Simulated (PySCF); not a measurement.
# C6H5F2O2 (doublet): what the fields show

```yaml
atoms:
  - { symbol: O, position_ang: [-0.2466, 2.2347, 0.5486] }
  - { symbol: C, position_ang: [-0.7719, 1.1646, 0.4335] }
  - { symbol: C, position_ang: [-2.1368, 0.7288, 0.4162] }
  - { symbol: C, position_ang: [-2.3028, -0.5465, 0.0994] }
  - { symbol: C, position_ang: [-0.9917, -1.2366, -0.1604] }
  - { symbol: C, position_ang: [0.0429, -0.1824, 0.2568] }
  - { symbol: O, position_ang: [1.0436, -0.0750, -0.7291] }
  - { symbol: C, position_ang: [2.1462, 0.6456, -0.3911] }
  - { symbol: F, position_ang: [2.9472, 0.6795, -1.4590] }
  - { symbol: F, position_ang: [2.8450, 0.0202, 0.5953] }
  - { symbol: H, position_ang: [-3.2386, -1.0693, 0.0178] }
  - { symbol: H, position_ang: [-0.8944, -2.1722, 0.3904] }
  - { symbol: H, position_ang: [-0.8744, -1.4512, -1.2243] }
  - { symbol: H, position_ang: [0.4833, -0.4091, 1.2372] }
  - { symbol: H, position_ang: [1.9447, 1.6769, -0.0533] }
```

Geometry: GFN2-xTB.

Theory: PySCF 2.14.0, density-fitted response routines, UKS B3LYP, pcH-1 on C F H O, non-relativistic, mean-field spin-orbit, GIAO.

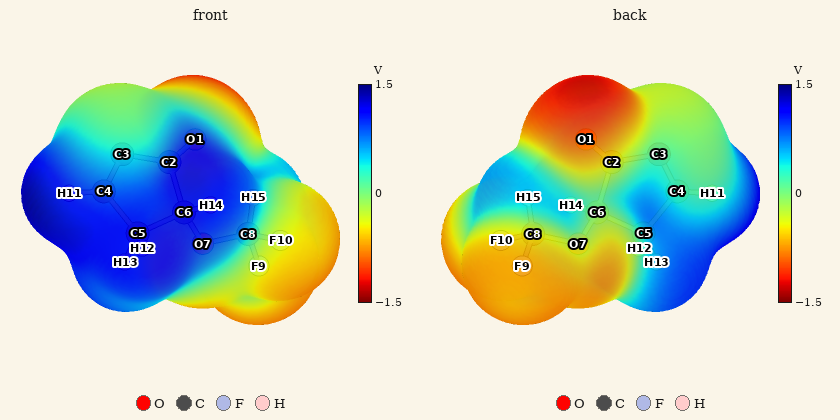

Figure 1. The electrostatic potential painted on the density surface at 0.001 e/bohr³, seen from the front and from behind; red is negative and blue positive.

Question: Where is the surface potential most negative and most positive?

Answer: The most negative region (about −1.3 V) lies over O1, the most positive (about +1.4 V) over H11. O1 is a likely acceptor of a hydrogen bond.

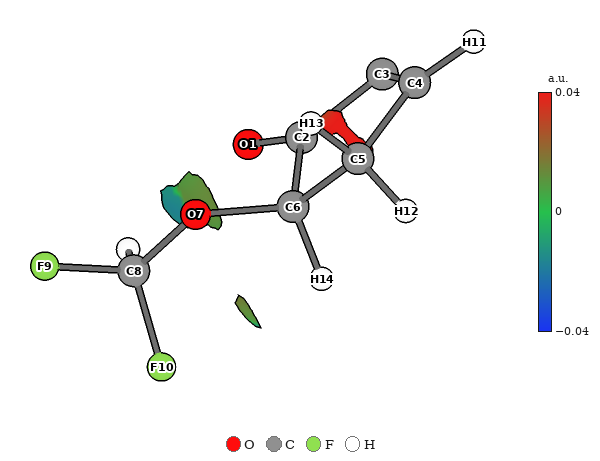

Figure 2. Non-covalent interaction (NCI) plot: the surface where the reduced density gradient is 0.5, for densities under 0.05 a.u., coloured by sign(λ₂)ρ; seen at an oblique angle.

Question: Which non-covalent interactions does the plot reveal?

Answer:
- Between H15 and C8 on one side and O1 and C2 on the other: a weak contact, attractive (blue-green) on one side and crowded (olive to red) on the other
- Near H14, F10 and C6: mostly steric crowding (olive to red)
- Inside the ring or cage of C2, C3, C4, C5 and C6: steric crowding (red)

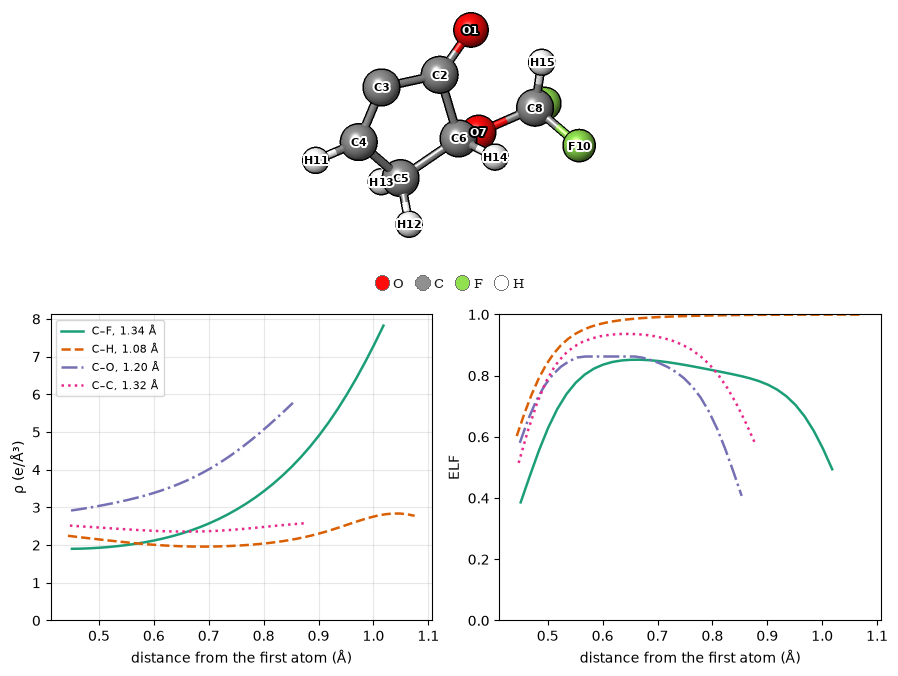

Figure 3. Electron density and ELF along straight lines between neighbouring atoms. The curves leave out the atomic cores. The structure is drawn too.

Question: Compare the contacts.

Answer: C–F (1.34 Å): ρ is about 2.4 e/Å³ halfway; the ELF peaks at about 0.85 between the atoms (a shared but strongly polarised pair).
C–H (1.08 Å): ρ is about 2.1 e/Å³ halfway; the ELF climbs to about 1 towards the hydrogen, as it does in any bond to H; a covalent bond by its length.
C–O (1.20 Å): the density is about 3.4 e/Å³ at the midpoint; the ELF peaks at about 0.85 between the atoms; a multiple bond.
C–C (1.32 Å): the density is about 2.4 e/Å³ at the midpoint; the ELF peaks at about 0.95 between the atoms; a short, multiple covalent bond.

The PySCF run behind this (15 atoms in its input) needed 1.9 min (wall time) on one thread of Arm Neoverse V1, with a peak memory of 0.98 GiB. The host was shared with other jobs, which can slow a run.
